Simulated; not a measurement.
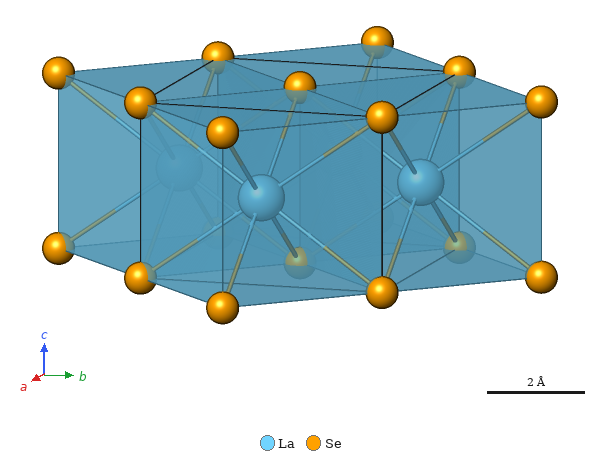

Figure 1. The structure as given in the input (polyhedral view of the cell of the calculation, seen slightly off an axis; polyhedra are completed across the faces of the cell). An atom can appear more than once, as a periodic image.

Single-point calculation of LaSe

LaSe (P4/mmm, 4 atoms in the cell), computed with DFT r2SCAN, scalar-relativistic, plane waves, PAW, no spin polarisation.

The structure was built on a prototype by a generator; it need not be a known phase.

## Input
```yaml
crystal:
  lattice:
    - [5.260917687, 0.0, 0.0]
    - [0.0, 5.260917687, 0.0]
    - [0.0, 0.0, 3.7011507362]
  atoms:
    - { symbol: La, position: [0.5, 0.0, 0.5] }
    - { symbol: La, position: [0.0, 0.5, 0.5] }
    - { symbol: Se, position: [0.0, 0.0, 0.0] }
    - { symbol: Se, position: [0.5, 0.5, 0.0] }
basis:
  ecutwfc: 500
  ecutrho_ratio: 4
kpoints:
  mp_grid: { grid: [6, 6, 10] }
hamiltonian:
  xc: r2scan
scf:
  occupations: { method: gaussian, width: 0.05 }
output:
  forces: true
  stress: true
  eigenvalues: true
  populations: true
  hubbard: { sites: [{ species: La, l: f }] }
  write_density: true
  write_potential: true
  elf: true
  volumetric_format: npy
```

Machine: 2 threads of Arm Neoverse V1, 24 GiB of memory available, shared host.

Launch command:
```bash
dft run input.yaml --threads 2 --pin off --max-ram 2662MiB --backend cpu --events-out ev --progress --plain --runs-dir out
```

## The program's output
```
La: projections on atomic orbitals take those of the free atom [Kr 4d10] 4f0 5s2 5p6 5d1 6s2, of charge +0.00 (hamiltonian.pseudopotentials.projection_atoms); the dataset's partial waves leave at most 1.9e-5 of an orbital's norm unspanned inside its sphere
Engine: dft, aarch64-unknown-linux-gnu
Pseudopotentials: kind: paw
Pseudopotential: La, paw, valence charge 11, recommended cutoff 500 eV (meta_gga), La.paw
Pseudopotential: Se, paw, valence charge 16, recommended cutoff 500 eV (meta_gga), Se.paw
Functional definition: r2SCAN
  parameter k0 = 0.174
  parameter k1 = 0.065
  parameter a1 = 4.9479
  exchange = r2scan_x(k0 = k0, k1 = k1, a1 = a1)
  correlation = r2scan_c
Crystal: 4 atoms, lattice volume = 102.438 Å³
Basis set: ecut = 500 eV, 2617 PW (Γ), exchange–correlation on 160×160×108 points (64 copies of the dense FFT grid, shifted against one another)
Bands: 33, of which v1, the nominal top of the filled ones, is band 27 counted from 1 (26 counted from 0)
Symmetry: 32 space group operations
Space group: P4/mmm (ITA 123), of the structure as read, at distance tolerance 4.7e-5 Å
k-points: 60 of 360
Non-local potential: La, projectors of the file, l = 0: 3, l = 1: 2, l = 2: 2, l = 3: 3
Non-local potential: Se, projectors of the file, l = 0: 2, l = 1: 2, l = 2: 3, l = 3: 1
PAW form: soft (Blöchl's): semilocal exchange-correlation on the pseudo side does not see the compensation charge
PAW frozen core: La, regenerated for the run's functional (the file was generated under x = pbe(κ = 0.804, μ = 0.2195149727645171), c = pbe(β = 0.06672455060314922))
PAW frozen core: Se, regenerated for the run's functional (the file was generated under x = pbe(κ = 0.804, μ = 0.2195149727645171), c = pbe(β = 0.06672455060314922))
PAW one-centre angular grid: La, 974 points (default); XC on 160 Gauss nodes
PAW one-centre angular grid: Se, 590 points (default); XC on 160 Gauss nodes
Initial density: superposition of atomic densities (neutral atoms: chi_scale 0, normalization atom), corrected by the library's trained network
Initial wavefunctions: pseudopotential atomic-orbital guess
Functional: x = r2scan, c = r2scan; τ floored in thin density (d = 2e-4 eV/Å³)
SCF iter   1: F=—  HF=-23493.498508 eV  |F-HF|=—  |Δ(HF+E_count)|=         —  Δρ=1.16e-2  dr2=2.87e-1  dr2_τ=2.12e-2  ethr=1.77e-3  ⟨swp⟩=7.0  Hψ=8366  notcnv=0
preconditioner: auto → Kerker (q_TF=auto, 2.452 Å⁻¹)  [metal: Δε(μ)=0.012 eV  Ē_g=12.250 eV  σ=0.050 eV  W_gap=0.13  n_scr=30 (ndim 8)  ℏωp=20.1 eV  f_vac=0.000  D(μ)=2.81/eV (n_scr^D=18)]
SCF iter   2: F=—  HF=-23493.642561 eV  |F-HF|=—  |Δ(HF+E_count)|=   1.44e-1  Δρ=6.82e-3  dr2=1.09e-1  dr2_τ=1.26e-3  ethr=5.32e-4  ⟨swp⟩=4.2  Hψ=4109  notcnv=0  defer=65
SCF iter   3: F=—  HF=-23493.612954 eV  |F-HF|=—  |Δ(HF+E_count)|=   2.96e-2  Δρ=1.67e-3  dr2=3.96e-3  dr2_τ=1.40e-4  ethr=2.02e-4  ⟨swp⟩=4.9  Hψ=3876  notcnv=0  defer=66
SCF iter   4: F=—  HF=-23493.612911 eV  |F-HF|=—  |Δ(HF+E_count)|=   4.28e-5  Δρ=1.04e-3  dr2=7.91e-4  dr2_τ=3.79e-5  ethr=7.33e-6  ⟨swp⟩=2.8  Hψ=4116  notcnv=0  defer=61
SCF iter   5: F=—  HF=-23493.613180 eV  |F-HF|=—  |Δ(HF+E_count)|=   2.68e-4  Δρ=3.36e-4  dr2=2.07e-4  dr2_τ=3.51e-6  ethr=1.47e-6  ⟨swp⟩=3.1  Hψ=3857  notcnv=0  defer=61
SCF iter   6: F=—  HF=-23493.613220 eV  |F-HF|=—  |Δ(HF+E_count)|=   4.01e-5  Δρ=7.42e-5  dr2=7.77e-6  dr2_τ=1.46e-7  ethr=3.83e-7  ⟨swp⟩=2.0  Hψ=2756  notcnv=0  defer=61
SCF iter   7: F=—  HF=-23493.613224 eV  |F-HF|=—  |Δ(HF+E_count)|=   4.59e-6  Δρ=1.50e-5  dr2=3.86e-7  dr2_τ=4.64e-9  ethr=1.44e-8  ⟨swp⟩=2.0  Hψ=3072  notcnv=0  defer=60
SCF iter   8: F=-23493.613225 eV  HF=-23493.613225 eV  |F-HF|=1.71e-9  |Δ(HF+E_count)|=   1.54e-7  Δρ=2.99e-6  dr2=1.65e-8  dr2_τ=3.25e-10  ethr=1.85e-10  ⟨swp⟩=16.6  Hψ=15782  notcnv=0
SCF 1 converged in 8 iterations: F = -23493.613225 eV  dr2 = 1.65e-8
  Residual-converged pass: ⟨swp⟩=1.0  Hψ=2220  notcnv=0  max |occ|·‖R‖ = 7.1e-9 eV (tolerance 1.0e-8 eV)  dr2=1.65e-8  dr2_τ=3.25e-10  dr2_onsite=9.84e-10  max |Δocc| = 1.6e-10
  greatest PAW one-centre occupation: 1.000 electrons in one spin orbital (limit 2), on the Se atom at site 3 (counted from 0), in its partial waves of l = 2
```

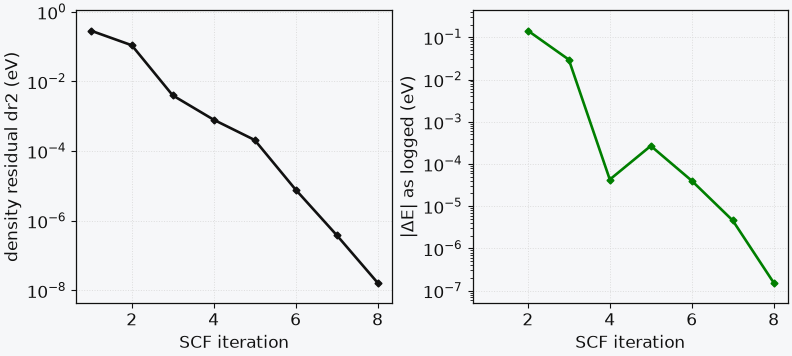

Figure 2. Convergence of the self-consistent field: density residual dr2 and size of the energy change against the SCF iteration. The residual falls at every step.

```
SCF converged after 8 iterations
Free energy (F): -23493.613225 eV
Harris-Foulkes:  -23493.613225 eV  (|F-HF|=1.71e-9)
Internal energy: -23493.608678 eV  (E = F + TS)
E sigma→0 (E₀):  -23493.610951 eV
Entropy (-TS):   -0.004546 eV (-1.137 meV/atom)
Fermi energy:    13.445986 eV
--- Per-component energies (eV) ---
  E_band       = -714.479355
  E_kinetic    = 628.217471
  E_local      = -5247.420163  (includes V_loc(G=0)·N_el)
  E_nonlocal   = -1004.594491
  E_hartree    = 2565.473051
  E_xc         = -465.342172
  E_vxc        = -537.198850  (∫ρ·V_xc dr)
  E_paw        = -14724.516740  (= ΣΔE_a)
  E_vpaw       = 289.459062  (= ΣTr[D̂ρ^β])
  E_aug_tail   = -0.000402  (compensation charges beyond the density's cutoff)
  E_vtau       = 26.115018  (kinetic-family band-sum trace: ∫τ·v_τ [+ j·A + Jᵃ·Aᵃ] dr)
  E_ewald      = -5242.032717
  E_core_change = -3.392516  (= ΣΔE_core)
  E_smearing   = -0.004546  (= −TS)
  E_closure    = 0.000000  (closes the sum)
  Σ components = -23493.613225   (vs F -23493.613225, Δ=0.00e0)
--- Forces (eV/Å), atoms counted from 1 ---
  atom   1  La     0.00000000    -0.00000000    -0.00000000
  atom   2  La     0.00000000    -0.00000000    -0.00000000
  atom   3  Se     0.00000000     0.00000000     0.00000000
  atom   4  Se     0.00000000     0.00000000     0.00000000
  max |Σ_I F_I| component: 1.18e-29 eV/Å
--- Stress (GPa, compression-positive) ---
        0.166844       0.000000       0.000000
        0.000000       0.166844       0.000000
        0.000000       0.000000      -0.050368
  P = ⅓ Tr σ = 0.0944 GPa (0.944 kbar)
--- Band table (eV; the first three rows and the last of 60) ---
  k-point 0: bands = ["-35.6561", "-35.6556", "-35.6554", "-35.6554", "-35.6552", "-35.6552", "-35.6523", "-35.6516", "-35.6511", "-35.6508", "-21.1451", "-20.9830", "-4.8616", "-4.8616", "-4.1025", "-4.1025", "-4.0505", "-3.8559", "-1.3429", "-0.7127", "9.1951", "9.1951", "10.9811", "10.9811", "11.0253", "11.1819", "11.9094", "11.9143", "12.7753", "14.7072", "14.9838", "14.9838", "15.0738"]
  k-point 1: bands = ["-35.6561", "-35.6556", "-35.6555", "-35.6555", "-35.6552", "-35.6552", "-35.6523", "-35.6515", "-35.6510", "-35.6508", "-21.1368", "-20.9756", "-4.8445", "-4.8445", "-4.2082", "-4.0916", "-4.0916", "-3.9397", "-1.1958", "-0.6642", "8.9959", "8.9959", "10.3664", "10.5804", "10.9071", "10.9071", "11.9789", "12.4355", "13.0967", "14.9894", "14.9894", "15.0481", "15.0697"]
  k-point 2: bands = ["-35.6561", "-35.6556", "-35.6555", "-35.6555", "-35.6553", "-35.6553", "-35.6523", "-35.6513", "-35.6508", "-35.6508", "-21.1147", "-20.9564", "-4.7991", "-4.7991", "-4.5670", "-4.1521", "-4.0628", "-4.0628", "-0.8531", "-0.5313", "8.5320", "8.5320", "9.2981", "9.4738", "10.7130", "10.7130", "12.1778", "13.3597", "13.9572", "14.9526", "15.0155", "15.0155", "15.0610"]
  k-point 59: bands = ["-35.6558", "-35.6558", "-35.6558", "-35.6558", "-35.6554", "-35.6554", "-35.6517", "-35.6517", "-35.6502", "-35.6502", "-20.9783", "-20.9783", "-4.8565", "-4.8565", "-4.8488", "-4.8488", "-3.9028", "-3.9028", "-0.6938", "-0.6938", "9.1622", "9.1622", "9.2048", "9.2048", "11.1438", "11.1438", "12.7861", "12.7861", "14.6708", "14.6708", "14.9801", "14.9801", "14.9904"]
--- Löwdin populations: 4 sites ---
  site symbol       q [e]
     0     La     10.6985
     1     La     10.6985
     2     Se     16.2651
     3     Se     16.2651
  spilling = 0.001350 (of n_electrons = 54.000000)
--- Occupation matrices: 2 shells (Löwdin-built; ε = 2.00e-2, provisional) ---
  La0 f_4F: site group D4h (4/mmm)
  La0 f_4F -      Tr n = 0.0925  λ = 0.008 0.008 0.008 0.013 0.013 0.014 0.030  [7× z3 0.14 (T1u 0.43) Eu(0.57)]
  La1 f_4F: site group D4h (4/mmm)
  La1 f_4F -      Tr n = 0.0925  λ = 0.008 0.008 0.008 0.013 0.013 0.014 0.030  [7× z3 0.14 (T1u 0.43) Eu(0.57)]
  Tr n, λ and their labels are of the run-group-symmetrised matrices; stabiliser: 64 of 64 elements of G0×{1,Θ} (closed), max defect 5.0e-17 at τ = 4.2e-3
```

## File populations.tsv
```
# site	symbol	l	j	q
# orbitals = lowdin
# n_electrons = 54.000000
# spilling = 0.001350
# projection_atom_La: [Kr 4d10] 4f0 5s2 5p6 5d1 6s2
0	La	0_5S	-	1.935447
0	La	0_6S	-	0.399190
0	La	1_5P	-	5.941451
0	La	2_5D	-	2.237369
0	La	3_4F	-	0.184993
1	La	0_5S	-	1.935447
1	La	0_6S	-	0.399190
1	La	1_5P	-	5.941451
1	La	2_5D	-	2.237369
1	La	3_4F	-	0.184993
2	Se	0_4S	-	1.687329
2	Se	1_4P	-	4.577944
2	Se	2_3D	-	9.999830
3	Se	0_4S	-	1.687329
3	Se	1_4P	-	4.577944
3	Se	2_3D	-	9.999830
```

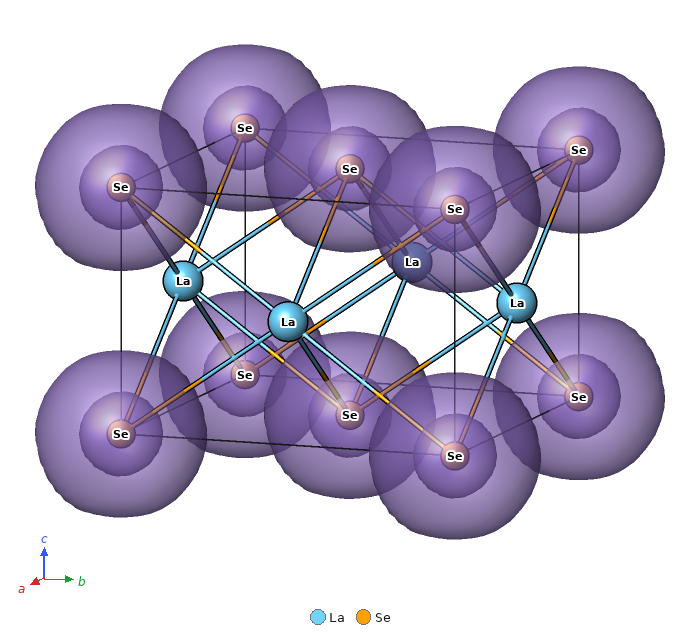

Figure 3. Isosurface of the electron localisation function at 0.7 (purple), seen slightly off an axis. Only the valence region is drawn (cores and ρ < 0.01 e/Å³ removed). Sticks mark near contacts. The outline is the calculation cell. Values along the shortest contacts: La–Se (3.22 Å): the ELF peaks at about 0.80 in the valence shell of Se, 0.9 Å from its nucleus, and drops to about 0.10 between the two atoms (a polar contact without a shared pair, in a metal). Core electrons are frozen (PAW), so the fields are smoothed inside the atomic spheres.

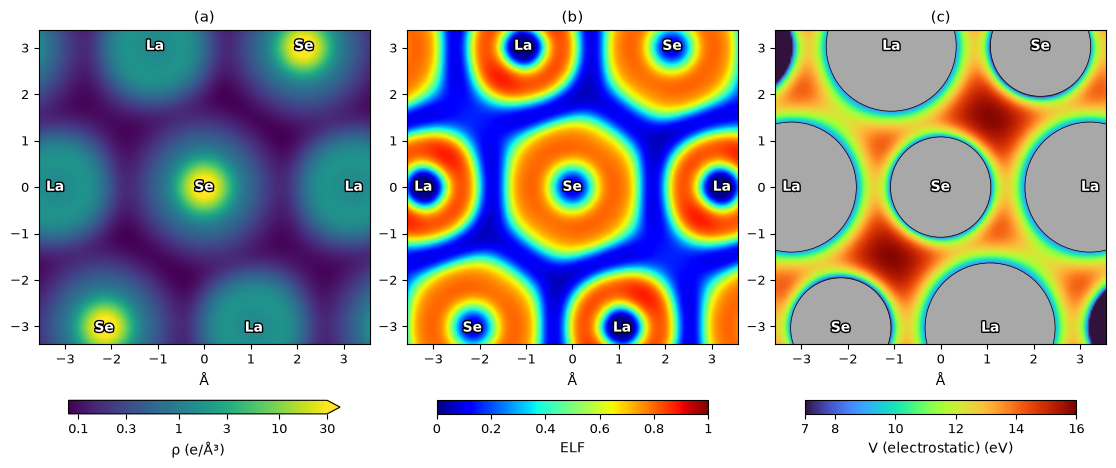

Figure 4. (a) valence charge density (pseudo); (b) ELF; (c) electrostatic potential energy of an electron on the (111) plane of the calculation cell. Grey discs, where drawn, cover atomic cores. La–Se (3.22 Å): ρ at the midpoint is about 0.16 e/Å³; the ELF peaks at about 0.80 in the valence shell of Se, 0.9 Å from its nucleus, and drops to about 0.10 between the two atoms (a polar contact without a shared pair, in a metal). Away from the nuclei the density in this plane falls to 0.08 e/Å³ at its lowest. The strong features right at La lie inside the PAW spheres (semicore, d or f shells) and say nothing about bonding. Outside the cores the potential energy rises away from the atoms and is highest about 1.9 Å from the nearest atoms; outside the discs it spans about 8 eV, and its zero is arbitrary.

## Key numbers

| quantity | value |
| --- | --- |
| outcome | converged |
| space group (tolerance 0.01 Å) | P4/mmm (123) |
| electrons treated | 54 |
| free energy | −23493.6132 eV |
| Fermi energy | 13.446 eV |
| gap on the k-point mesh | none (metallic) |
| pressure | 0.09 GPa |
| largest force (length of the vector) | under 0.001 eV/Å |
| wall time | 21 s (CPU time 42 s) |
| peak memory | 0.67 GiB |
